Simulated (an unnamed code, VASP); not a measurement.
# PbO in two plane-wave programs

Wanted: the spread between two codes on one cell, functional and k mesh. The cell is generated by rule, not measured, and may not be a known phase. The cell is taken from a series of runs on this material, whose earlier steps may have relaxed or scaled it; both programs get it as it stands.

Program: the unnamed code. Level of theory: plane waves, with VASP 6.6.1 beside it; relaxation of cell and atoms at PBEsol. Results are calculated unless marked as measured.

The structure was built from a prototype and need not be the compound's stable phase.

**1. The starting structure**

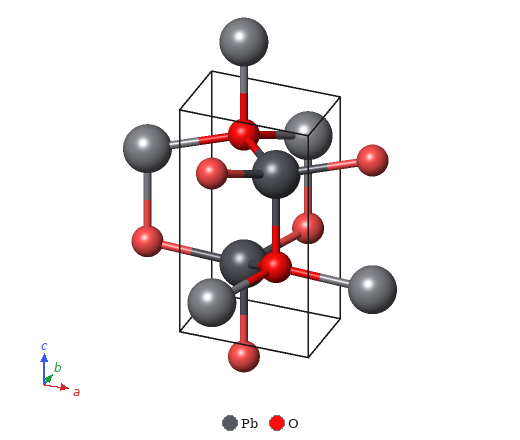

The cell as given, slightly off an axis (lead dark grey, oxygen red). Some periodic images of atoms are drawn too.

**2. The unnamed code: relaxation of cell and atoms, PBEsol**

The unnamed code runs on its default PAW (the set named soft_2) files.

The relaxed volume is the usual yardstick between codes: its relative difference is about their pressure difference at one cell divided by the bulk modulus.

input.yaml

```yaml
crystal:
  lattice:
    - [4.1715490151, 0.0, 0.0]
    - [-2.0857745076, 3.6126674202, 0.0]
    - [0.0, 0.0, 5.5944628061]
  atoms:
    - { symbol: Pb, position: [0.3333333333, 0.6666666667, 0.2281313971] }
    - { symbol: Pb, position: [0.6666666667, 0.3333333333, 0.7281313971] }
    - { symbol: O, position: [0.6666666667, 0.3333333333, 0.3105867256] }
    - { symbol: O, position: [0.3333333333, 0.6666666667, 0.8105867256] }
kpoints:
  mp_grid: { grid: [9, 9, 4] }
hamiltonian:
  xc: pbesol
scf:
  occupations: { method: fixed }
output:
  forces: true
  stress: true
  eigenvalues: true
relax:
  adjacent_minimum: "off"
  f_tol: 0.001
  max_steps: 60
  cell: { stress_tol: 0.01 }
```

Started as:

```console
$ dft run input.yaml --threads 4 --pin off --max-ram 7168MiB --backend cpu --events-out ev --progress --plain --runs-dir out
```

Numbers of over 12 decimals in the logs are rounded to 6 here.

Output:

```text
Engine: dft, aarch64-unknown-linux-gnu
Pseudopotentials: kind: paw
Pseudopotential: Pb, paw, valence charge 14, recommended cutoff 420 eV (normal), Pb.paw
Pseudopotential: O, paw, valence charge 6, recommended cutoff 420 eV (normal), O.paw
Functional definition: PBEsol
  exchange = pbesol_x
  correlation = pbesol_c
Crystal: 4 atoms, lattice volume = 84.311 Å³
Basis set: ecut = 420 eV, 1645 PW (Γ), exchange–correlation on 60×60×80 points (8 copies of the dense FFT grid, shifted against one another)
Bands: 24, of which v1, the nominal top of the filled ones, is band 20 counted from 1 (19 counted from 0)
Symmetry: 12 space group operations
Space group: P63mc (ITA 186), of the structure as read, at distance tolerance 4.4e-5 Å
k-points: 36 of 324 (time reversal used)
Non-local potential: Pb, projectors of the file, l = 0: 2, l = 1: 2, l = 2: 2, l = 3: 2
Non-local potential: O, projectors of the file, l = 0: 2, l = 1: 2, l = 2: 1
PAW form: soft (Blöchl's): semilocal exchange-correlation on the pseudo side does not see the compensation charge
PAW frozen core: Pb, regenerated for the run's functional, and the local potential with it (the file was generated under x = pbe(κ = 0.804, μ = 0.219515), c = pbe(β = 0.066725))
PAW frozen core: O, regenerated for the run's functional, and the local potential with it (the file was generated under x = pbe(κ = 0.804, μ = 0.219515), c = pbe(β = 0.066725))
PAW one-centre angular grid: Pb, 590 points (default); XC on 64 Gauss nodes
PAW one-centre angular grid: O, 110 points (default); XC on 64 Gauss nodes
Initial density: superposition of atomic densities (neutral atoms: chi_scale 0, normalization atom), corrected by the library's trained network
Initial wavefunctions: pseudopotential atomic-orbital guess
Functional: x = pbesol(κ = 0.804, μ = 0.123457), c = pbesol(β = 0.046)
SCF iter   1: F=—  HF=-24630.234087 eV  |F-HF|=—  |Δ(HF+E_count)|=         —  Δρ=2.15e-2  dr2=4.05e-1  ethr=1.77e-3  ⟨swp⟩=5.0  Hψ=3240  notcnv=0  defer=68
preconditioner: auto → Resta (q_TF=auto, 2.409 Å⁻¹)  ε∞=4.0  [insulator: Δε(μ)=1.679 eV  Ē_g=14.799 eV  n_scr=22 (ndim 8)  ℏωp=25.6 eV  f_vac=0.091  ε∞_Penn≈4.0]
SCF iter   2: F=—  HF=-24630.183610 eV  |F-HF|=—  |Δ(HF+E_count)|=   5.05e-2  Δρ=1.32e-2  dr2=1.18e-1  ethr=1.01e-3  ⟨swp⟩=2.1  Hψ=1505  notcnv=0  defer=64
SCF iter   3: F=—  HF=-24630.159823 eV  |F-HF|=—  |Δ(HF+E_count)|=   2.38e-2  Δρ=1.59e-3  dr2=1.22e-3  ethr=2.95e-4  ⟨swp⟩=2.0  Hψ=1137  notcnv=0  defer=68
SCF iter   4: F=—  HF=-24630.159821 eV  |F-HF|=—  |Δ(HF+E_count)|=   1.73e-6  Δρ=5.05e-4  dr2=3.04e-4  ethr=3.05e-6  ⟨swp⟩=2.2  Hψ=1651  notcnv=0  defer=69
SCF iter   5: F=—  HF=-24630.159787 eV  |F-HF|=—  |Δ(HF+E_count)|=   3.45e-5  Δρ=7.96e-5  dr2=6.78e-6  ethr=7.61e-7  ⟨swp⟩=2.0  Hψ=1089  notcnv=0  defer=67
SCF iter   6: F=—  HF=-24630.159822 eV  |F-HF|=—  |Δ(HF+E_count)|=   3.53e-5  Δρ=2.38e-5  dr2=8.03e-7  ethr=1.70e-8  ⟨swp⟩=2.7  Hψ=1517  notcnv=0  defer=52
SCF iter   7: F=—  HF=-24630.159823 eV  |F-HF|=—  |Δ(HF+E_count)|=   8.77e-7  Δρ=1.56e-5  dr2=2.45e-7  ethr=2.50e-10  ⟨swp⟩=7.8  Hψ=4859  notcnv=0
SCF iter   8: F=-24630.159823 eV  HF=-24630.159823 eV  |F-HF|=1.60e-9  |Δ(HF+E_count)|=   4.58e-9  Δρ=1.69e-6  dr2=1.92e-9  ethr=2.50e-10  ⟨swp⟩=5.4  Hψ=3277  notcnv=0
SCF 1 converged in 8 iterations: F = -24630.159823 eV  dr2 = 1.92e-9
  greatest PAW one-centre occupation: 0.982 electrons in one spin orbital (limit 2), on the Pb atom at site 1 (counted from 0), in its partial waves of l = 2
relax step   1: F+E_penalty+E_count = -24630.15982298 eV  Δ(F+E_penalty+E_count) = +0.000e0 eV  max|allowed force component| = 5.149e-4 eV/Å  Δτ_max = 0.0000 Å  P = -0.003 GPa  Ω = 84.311 Å³  (8 SCF iters, dr2 threshold 1.00e-7 eV, accepted)
Initial density: handed on by an earlier stage of this run
Initial wavefunctions: pseudopotential atomic-orbital guess (no wavefunctions were taken with the density)
iter 1 solved again at ethr=1.29e-7 eV; its pass at ethr=3.10e-3 eV (dr2=5.15e-5 eV) is discarded
SCF iter   1: F=—  HF=-24630.159792 eV  |F-HF|=—  |Δ(HF+E_count)|=         —  Δρ=2.39e-6  dr2=4.18e-9  ethr=1.29e-7  ⟨swp⟩=3.8  Hψ=5874  notcnv=0  defer=70
eigensolver tolerance schedule: the retry pair's looser diagonalisation over-reported the residual by 12308.05 of it (diagonalisation noise at 1.05 of the residual, at the tolerance the schedule requests for it); recorded, not acted on — ethr = c·dr2/N_el stays at c = 1.0e-1
preconditioner: auto → Resta (q_TF=auto, 2.409 Å⁻¹)  ε∞=4.0  [insulator: Δε(μ)=1.795 eV  Ē_g=14.834 eV  n_scr=22 (ndim 8)  ℏωp=25.6 eV  f_vac=0.086  ε∞_Penn≈4.0]
SCF iter   2: F=—  HF=-24630.159823 eV  |F-HF|=—  |Δ(HF+E_count)|=   3.08e-5  Δρ=2.31e-6  dr2=4.14e-9  ethr=1.05e-11  ⟨swp⟩=4.1  Hψ=2319  notcnv=0  defer=68
SCF iter   3: F=—  HF=-24630.159823 eV  |F-HF|=—  |Δ(HF+E_count)|=  3.64e-10  Δρ=7.37e-7  dr2=4.33e-10  ethr=1.04e-11  ⟨swp⟩=2.0  Hψ=1056  notcnv=0  defer=68
SCF iter   4: F=—  HF=-24630.159823 eV  |F-HF|=—  |Δ(HF+E_count)|=  7.13e-10  Δρ=4.86e-7  dr2=2.40e-10  ethr=1.08e-12  ⟨swp⟩=2.0  Hψ=1167  notcnv=0  defer=68
SCF iter   5: F=—  HF=-24630.159823 eV  |F-HF|=—  |Δ(HF+E_count)|=  9.46e-11  Δρ=8.53e-8  dr2=1.16e-11  ethr=1.00e-12  ⟨swp⟩=2.0  Hψ=1095  notcnv=0  defer=68
SCF iter   6: F=-24630.159823 eV  HF=-24630.159823 eV  |F-HF|=1.09e-11  |Δ(HF+E_count)|=  2.18e-11  Δρ=2.65e-8  dr2=6.47e-13  ethr=1.00e-12  ⟨swp⟩=8.8  Hψ=5462  notcnv=0
SCF 2 converged in 6 iterations: F = -24630.159823 eV  dr2 = 6.47e-13
  greatest PAW one-centre occupation: 0.982 electrons in one spin orbital (limit 2), on the Pb atom at site 0 (counted from 0), in its partial waves of l = 2
relax step   2: F+E_penalty+E_count = -24630.15982298 eV  Δ(F+E_penalty+E_count) = -6.403e-10 eV  max|allowed force component| = 5.143e-4 eV/Å  Δτ_max = 0.0000 Å  P = -0.003 GPa  Ω = 84.311 Å³  stress off target by 4.72e-3 GPa  SCF on the basis re-selected at this cell (its energy is not comparable with the rows above)  (6 SCF iters)
basis re-selected at this cell: Δ(F+E_penalty+E_count) = -6.403e-10 eV, ΔP = -0.000 GPa vs the last step (what re-selecting the basis moved, of the pressure what is left beyond the Pulay correction that the steps carried, after the strain that the cell walked since its last selection, with what the two solves' SCF thresholds leave and, on support functions, any second-order correction that the steps lacked; it is no  [...]
SCF converged after 6 iterations
Free energy (F): -24630.159823 eV
Harris-Foulkes:  -24630.159823 eV  (|F-HF|=1.09e-11)
Internal energy: -24630.159823 eV  (E = F + TS)
E sigma→0 (E₀):  -24630.159823 eV
Fermi energy:    7.893115 eV
--- Per-component energies (eV) ---
  E_band       = -132.498570
  E_kinetic    = 921.507695
  E_local      = -3018.953199  (includes V_loc(G=0)·N_el)
  E_nonlocal   = 801.088289
  E_hartree    = 1174.865497
  E_xc         = -584.348192
  E_vxc        = -452.802220  (∫ρ·V_xc dr)
  E_paw        = -20810.331259  (= ΣΔE_a)
  E_vpaw       = -733.074899  (= ΣTr[D̂ρ^β])
  E_aug_tail   = 0.004727  (compensation charges beyond the density's cutoff)
  E_ewald      = -3114.188191
  E_core_change = 0.194809  (= ΣΔE_core)
  E_smearing   = -0.000000  (= −TS)
  E_closure    = -0.000000  (closes the sum)
  Σ components = -24630.159823   (vs F -24630.159823, Δ=0.00e0)
--- Forces (eV/Å), atoms counted from 1 ---
  atom   1  Pb    -0.00000000     0.00000000    -0.00051418
  atom   2  Pb     0.00000000    -0.00000000    -0.00051418
  atom   3  O      0.00000000    -0.00000000     0.00051435
  atom   4  O      0.00000000     0.00000000     0.00051435
  max |Σ_I F_I| component: 3.51e-7 eV/Å
--- Stress (GPa, compression-positive) ---
       -0.004720       0.000000       0.000000
        0.000000      -0.004720       0.000000
        0.000000      -0.000000       0.001158
  P = ⅓ Tr σ = -0.0028 GPa (-0.028 kbar)
--- Band table (eV; the first three rows and the last of 36) ---
  k-point 0: bands = [... 16 lower, 4.8458, 5.6171, 5.6171, 5.6418, 11.6177, 12.5284, 12.5284, 13.2250]
  k-point 1: bands = [... 16 lower, 5.2136, 5.5157, 5.5157, 6.0108, 11.3067, 12.5091, 12.5091, 12.9950]
  k-point 2: bands = [... 16 lower, 5.2511, 5.2511, 6.2323, 6.2323, 11.4038, 11.4038, 12.6351, 12.6351]
  k-point 35: bands = [... 16 lower, 5.4398, 5.4398, 7.8931, 7.8931, 9.8574, 9.8574, 11.2735, 11.2735]
--- Relaxed structure (1 steps of the walk, 1 accepted, 1 SCFs on fresh bases) ---
  F+E_penalty+E_count = -24630.15982298 eV   max|allowed force component| = 5.143e-4 eV/Å   (the final SCF, on the basis selected at the relaxed cell)
  cell:  # Å, volume = 84.3109 Å³
    - [4.171549, 2.8867595527724656e-11, 0.0]
    - [-2.085775, 3.612667, 0.0]
    - [0.0, 0.0, 5.5944628061]
  atoms:
    - { symbol: Pb, position: [0.333333, 0.666667, 0.228131] }
    - { symbol: Pb, position: [0.666667, 0.333333, 0.728131] }
    - { symbol: O, position: [0.666667, 0.333333, 0.310587] }
    - { symbol: O, position: [0.333333, 0.666667, 0.810587] }
```

Wall time 8.4 s (4 threads of Arm Neoverse N1, shared host).

In the SCF lines HF is the Harris–Foulkes energy and dr2 the Hartree energy of the density residual, in eV; the loop may stop once dr2 is under the threshold and the program's other checks hold. Hψ counts applications of the Hamiltonian.

**3. VASP: relaxation of cell and atoms, PBEsol**

The same cell, functional and mesh now go to VASP, with its own data sets and cutoff.

Lines of VASP's logs that name or quote its potential files are left out.

INCAR

```
SYSTEM = PbO
PREC = Accurate
ENCUT = 600
EDIFF = 1E-07
NELM = 120
ISMEAR = 0
SIGMA = 0.01
LREAL = .FALSE.
ALGO = Normal
GGA = PS
NBANDS = 26
LORBIT = 11
LWAVE = .FALSE.
LCHARG = .FALSE.
ISIF = 3
IBRION = 2
NSW = 80
EDIFFG = -0.005
LASPH = .TRUE.
GGA_COMPAT = .FALSE.
NELMIN = 4
EFERMI = MIDGAP
KPAR = 2
```

POSCAR

```
PbO
1.0
    4.1715490000      0.0000000000      0.0000000000
   -2.0857750000      3.6126670000      0.0000000000
    0.0000000000      0.0000000000      5.5944630000
Pb O
2 2
Direct
    0.3333334594      0.6666667589      0.2281314578
    0.6666667803      0.3333332411      0.7281313685
    0.6666667803      0.3333332411      0.3105867355
    0.3333334594      0.6666667589      0.8105866461
```

KPOINTS

```
Automatic mesh
0
Gamma
9 9 4
0 0 0
```

Potentials, in the order of the species: Pb_d and O (PBE family, release 64).

Started as:

```console
$ mpirun -np 2 vasp_std
```

Output:

```text
[banner, memory and clock lines left out]
running    2 mpi-ranks, on    1 nodes
 distrk:  each k-point on    1 cores,    2 groups
 distr:  one band on    1 cores,    1 groups

 POSCAR found type information on POSCAR PbO
 POSCAR found :  2 types and       4 ions
|                                                                             |
|               ----> ADVICE to this user running VASP <----                  |
|                                                                             |
|     You enforced a specific xc type in the INCAR file but a different       |
|     [... a line on the potential file left out ...]
|     I HOPE YOU KNOW WHAT YOU ARE DOING!                                     |
|                                                                             |

 LDA part: xc-table for (Slater+PW92), standard interpolation
 POSCAR, INCAR and KPOINTS ok, starting setup
 FFT: planning ... GRIDC
 FFT: planning ... GRID_SOFT
 FFT: planning ... GRID
 WAVECAR not read
 entering main loop
       N       E                     dE             d eps       ncg     rms          rms(c)
DAV:   1     0.498927113359E+03    0.49893E+03   -0.21958E+04  1872   0.200E+03
DAV:   2     0.465374190094E+02   -0.45239E+03   -0.44046E+03  1904   0.494E+02
DAV:   3    -0.225942186258E+02   -0.69132E+02   -0.66881E+02  2472   0.203E+02
DAV:   4    -0.262509557767E+02   -0.36567E+01   -0.36356E+01  2244   0.475E+01
DAV:   5    -0.263475569774E+02   -0.96601E-01   -0.96580E-01  2124   0.829E+00    0.116E+01
DAV:   6    -0.226516768809E+02    0.36959E+01   -0.25597E+01  2790   0.374E+01    0.679E+00
DAV:   7    -0.221941708395E+02    0.45751E+00   -0.40899E+00  2468   0.151E+01    0.233E+00
DAV:   8    -0.221619980689E+02    0.32173E-01   -0.77464E-01  1882   0.647E+00    0.134E+00
DAV:   9    -0.221424228203E+02    0.19575E-01   -0.66908E-02  2392   0.199E+00    0.278E-01
DAV:  10    -0.221439674660E+02   -0.15446E-02   -0.77715E-03  2198   0.540E-01    0.140E-01
DAV:  11    -0.221439516995E+02    0.15766E-04   -0.67643E-04  2922   0.236E-01    0.607E-02
DAV:  12    -0.221439543322E+02   -0.26326E-05   -0.13846E-04  1938   0.769E-02    0.116E-02
DAV:  13    -0.221439552552E+02   -0.92306E-06   -0.14832E-05  3190   0.309E-02    0.223E-03
DAV:  14    -0.221439558623E+02   -0.60709E-06   -0.21971E-06  2404   0.117E-02    0.143E-03
DAV:  15    -0.221439557869E+02    0.75388E-07   -0.27611E-07  1678   0.454E-03
   1 F= -.22143956E+02 E0= -.22143956E+02  d E =-.221440E+02
 curvature:   0.00 expect dE= 0.000E+00 dE for cont linesearch  0.000E+00
 trial: gam= 0.00000 g(F)=  0.272E-04 g(S)=  0.189E-04 ort = 0.000E+00 (trialstep = 0.100E+01)
 search vector abs. value=  0.460E-04
 bond charge predicted
       N       E                     dE             d eps       ncg     rms          rms(c)
DAV:   1    -0.221441040538E+02   -0.14819E-03   -0.13684E-02  2506   0.106E+00    0.665E-02
DAV:   2    -0.221440185605E+02    0.85493E-04   -0.55103E-04  2172   0.232E-01    0.282E-02
DAV:   3    -0.221439932684E+02    0.25292E-04   -0.66461E-05  2776   0.129E-01    0.147E-02
DAV:   4    -0.221439865942E+02    0.66742E-05   -0.25533E-05  2808   0.579E-02    0.405E-03
DAV:   5    -0.221439868363E+02   -0.24209E-06   -0.31201E-06  2494   0.201E-02    0.135E-03
DAV:   6    -0.221439869417E+02   -0.10537E-06   -0.24885E-07  1546   0.588E-03    0.439E-04
DAV:   7    -0.221439869663E+02   -0.24657E-07   -0.62479E-08   940   0.304E-03
   2 F= -.22143987E+02 E0= -.22143987E+02  d E =-.311794E-04
 trial-energy change:   -0.000031  1 .order   -0.000032   -0.000046   -0.000018
 step:   1.9037(harm=  1.6311)  dis= 0.00109  next Energy=   -22.143994 (dE=-0.387E-04)
 bond charge predicted
       N       E                     dE             d eps       ncg     rms          rms(c)
DAV:   1    -0.221440867279E+02   -0.99786E-04   -0.11181E-02  2506   0.954E-01    0.603E-02
DAV:   2    -0.221440166257E+02    0.70102E-04   -0.45118E-04  2170   0.210E-01    0.255E-02
DAV:   3    -0.221439959309E+02    0.20695E-04   -0.54419E-05  2784   0.117E-01    0.133E-02
DAV:   4    -0.221439904956E+02    0.54353E-05   -0.20856E-05  2816   0.524E-02    0.366E-03
DAV:   5    -0.221439907314E+02   -0.23577E-06   -0.25555E-06  2478   0.182E-02    0.122E-03
DAV:   6    -0.221439908273E+02   -0.95917E-07   -0.20123E-07  1444   0.531E-03
   3 F= -.22143991E+02 E0= -.22143991E+02  d E =-.350404E-04
 curvature:  -0.66 expect dE=-0.487E-05 dE for cont linesearch -0.687E-06
 trial: gam= 0.00000 g(F)=  0.682E-06 g(S)=  0.666E-05 ort =-0.691E-05 (trialstep = 0.118E+01)
 search vector abs. value=  0.734E-05
 reached required accuracy - stopping structural energy minimisation
```

From OUTCAR (step 3):

```text
ion  position               nearest neighbor table
   1  0.333  0.667  0.228-   4 2.34   3 2.45   3 2.45   3 2.45   2 3.69   2 3.69   2 3.69   2 3.69
                             2 3.69   2 3.69
   2  0.667  0.333  0.728-   3 2.34   4 2.45   4 2.45   4 2.45   1 3.69   1 3.69   1 3.69   1 3.69
                             1 3.69   1 3.69
   3  0.667  0.333  0.311-   2 2.34   1 2.45   1 2.45   1 2.45
   4  0.333  0.667  0.811-   1 2.34   2 2.45   2 2.45   2 2.45

  LATTYP: Found a hexagonal cell.
 ALAT       =     4.1715490000
 C/A-ratio  =     1.3410996730

 Subroutine GETGRP returns: Found 12 space group operations
 (whereof  6 operations were pure point group operations)

The static configuration has the point symmetry C_3v.
 The point group associated with its full space group is C_6v.

 Found     36 irreducible k-points:

   k-points           NKPTS =     36   k-points in BZ     NKDIM =     36   number of bands    NBANDS=     26

   dimension x,y,z NGX =    36 NGY =   36 NGZ =   48
   dimension x,y,z NGXF=    72 NGYF=   72 NGZF=   96

   ENCUT  =  600.0 eV  44.10 Ry    6.64 a.u.   8.33  8.33 11.17*2*pi/ulx,y,z

   NELECT =      40.0000    total number of electrons

 k-points in reciprocal lattice and weights: Automatic mesh
   0.00000000  0.00000000  0.00000000       0.003
   0.11111111 -0.00000000  0.00000000       0.019
   0.22222222 -0.00000000  0.00000000       0.019
   0.33333333 -0.00000000  0.00000000       0.019
   0.44444444 -0.00000000  0.00000000       0.019
   0.11111111  0.11111111  0.00000000       0.019
   0.22222222  0.11111111  0.00000000       0.037
   0.33333333  0.11111111  0.00000000       0.037
   0.44444444  0.11111111  0.00000000       0.019
[...]
0.33333333  0.22222222  0.50000000       0.037
   0.33333333  0.33333333  0.50000000       0.006

 average (electrostatic) potential at core
       1 -91.5988       2 -91.5988       3 -69.8601       4 -69.8601

 E-fermi :   5.5795

 k-point     1 :       0.0000    0.0000    0.0000
  band No.  band energies     occupation
    ...
     16       1.6360      2.00000
     17       1.6360      2.00000
     18       2.4058      2.00000
     19       2.4058      2.00000
     20       2.4357      2.00000
     21       8.4027      0.00000
     22       9.3188      0.00000
     23       9.3188      0.00000
     24      10.0161      0.00000
     25      10.0161      0.00000
    ...

 k-point     2 :       0.1111   -0.0000    0.0000
  band No.  band energies     occupation
    ...
     16       1.5232      2.00000
     17       2.2982      2.00000
     18       2.3598      2.00000
     19       2.3782      2.00000
     20       2.5660      2.00000
     21       8.4018      0.00000
     22       8.5840      0.00000
     23       9.4452      0.00000
     24       9.6480      0.00000
     25      10.1464      0.00000
    ...

 k-point     3 :       0.2222   -0.0000    0.0000
  band No.  band energies     occupation
    ...
     16       1.2616      2.00000
     17       2.1740      2.00000
     18       2.2360      2.00000
     19       2.8842      2.00000
     20       3.1164      2.00000
     21       7.5871      0.00000
     22       8.5371      0.00000
     23       8.9843      0.00000
     24       9.7362      0.00000
     25      10.4743      0.00000
    ...

  Total        0.0152235      0.0152235     -0.0093975     -0.0000000      0.0000000     -0.0000000
  in kB        0.2895278      0.2895278     -0.1787262     -0.0000000      0.0000000     -0.0000000
  external PRESSURE =       0.1334431 kB  Pullay stress =       0.0000000 kB

  energy-cutoff  :      600.00
  volume of cell :       84.24
      direct lattice vectors                 reciprocal lattice vectors
     4.169100175  0.000000000  0.000000000     0.239859912  0.138483233  0.000000000
    -2.084550587  3.610546256 -0.000000000    -0.000000000  0.276966400 -0.000000000
    -0.000000000  0.000000000  5.596526268    -0.000000000  0.000000000  0.178682267

 POSITION                                       TOTAL-FORCE (eV/Angst)
 -----------------------------------------------------------------------------------
      0.00000      2.40703      1.27783         0.000000     -0.000000      0.001880
      2.08455      1.20352      4.07610        -0.000000      0.000000      0.001880
      2.08455      1.20352      1.73712        -0.000000     -0.000000     -0.001880
      0.00000      2.40703      4.53538         0.000000      0.000000     -0.001880
 -----------------------------------------------------------------------------------
    total drift:                               -0.001504      0.000493      0.000155

  FREE ENERGIE OF THE ION-ELECTRON SYSTEM (eV)
  ---------------------------------------------------
  free  energy   TOTEN  =       -22.1439908273 eV

  energy  without entropy=      -22.1439908273  energy(sigma->0) =      -22.14399083

 reached required accuracy - stopping structural energy minimisation

 total charge
# of ion       s       p       d       tot
------------------------------------------
    1        1.462   0.531   9.857  11.849
    2        1.462   0.531   9.857  11.849
    3        1.587   3.294   0.000   4.881
    4        1.587   3.294   0.000   4.881
--------------------------------------------------
tot          6.099   7.650  19.713  33.462

[... 3 further parts left out ...]
```

(Continued in part 2 of 2.)

[Lines on the potential files, build, host, timing and source positions are cut from VASP's logs without a mark.]

[Logs are printed without paths, hosts, clocks, repeated set-up lines and the standing remarks that a program may print on its own settings, such as how far it seeks lower states.]

[Hosts, paths, dates, database ids (printed as entryN), source tags and the programs' standing remarks are cut or masked in the printed files.]
